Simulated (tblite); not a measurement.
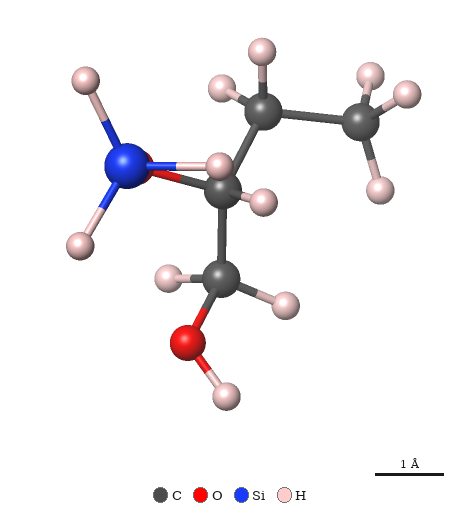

Starting structure of C4H12O2Si. Style: ball-and-stick. Shown from a free direction.

Level of theory: GFN2-xTB geometry optimisation, gas phase (tblite 0.8.0).

```xyz
19

C     1.9496    0.4040   -1.3273
C     0.8533   -0.5631   -0.9838
C    -0.0285   -0.1703    0.1364
C     0.5857    0.0847    1.4581
O    -0.4541    0.5705    2.2952
O    -1.0694   -1.0914    0.2488
Si   -2.6032   -0.4176   -0.0772
H     2.4047    0.9297   -0.4769
H     2.7638   -0.1955   -1.8018
H     1.6080    1.1059   -2.1370
H     0.2283   -0.6591   -1.9073
H     1.2958   -1.5887   -0.8528
H    -0.5374    0.8074   -0.1469
H     0.8964   -0.8844    1.9427
H     1.3811    0.8268    1.5081
H    -0.2060    1.3958    2.7558
H    -2.3968    0.8849   -0.7383
H    -3.3793   -0.1685    1.1384
H    -3.3019   -1.2619   -1.0419
```

Where does the relaxation end?

After 151 geometry steps the energy has fallen by 24.6 kcal/mol. H17 moves most after the best rigid fit: 1.55 Å. By element the largest moves are H 1.55 Å, O 0.99 Å, C 0.49 Å, Si 0.46 Å. Among the contacts that change: O6–Si7 1.707 → 1.625 Å, C2–C3 1.479 → 1.532 Å, C1–H10 1.125 → 1.088 Å, C4–H14 1.127 → 1.092 Å. Bond angles that change, for instance: C3–O6–Si7 113.2° → 130.5°, O6–Si7–H19 109.1° → 96.5°, C3–C4–H15 117.5° → 110.2°. Among other motions, groups turn about C3–O6 by about 80°, C4–O5 by about 70°, O6–Si7 by about 40°.

The structure at the end:

```xyz
19

C     2.2953    0.2584   -1.2382
C     1.0221   -0.5613   -1.0739
C    -0.0497    0.1438   -0.2356
C     0.2735    0.1120    1.2609
O    -0.7237    0.7490    2.0142
O    -1.2803   -0.4587   -0.4826
Si   -2.6557   -0.4426    0.3821
H     2.7750    0.4372   -0.2791
H     2.9985   -0.2732   -1.8744
H     2.0754    1.2192   -1.6989
H     0.5854   -0.7580   -2.0547
H     1.2511   -1.5246   -0.6142
H    -0.1179    1.2013   -0.5503
H     0.2849   -0.9250    1.6020
H     1.2553    0.5651    1.4457
H    -0.7915    1.6692    1.7352
H    -3.1491    0.9194    0.6136
H    -2.5822   -1.1782    1.6406
H    -3.4763   -1.1438   -0.6001
```

The end point in the same view:

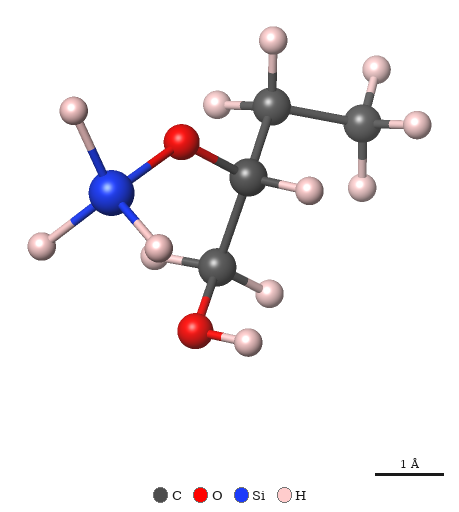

The GFN2-xTB geometry optimisation behind this (19 atoms in its input) took 1.7 s (wall time) on one thread of Arm Neoverse N1, with a peak memory of 0.18 GiB. The host was shared with other jobs, which can slow a run.
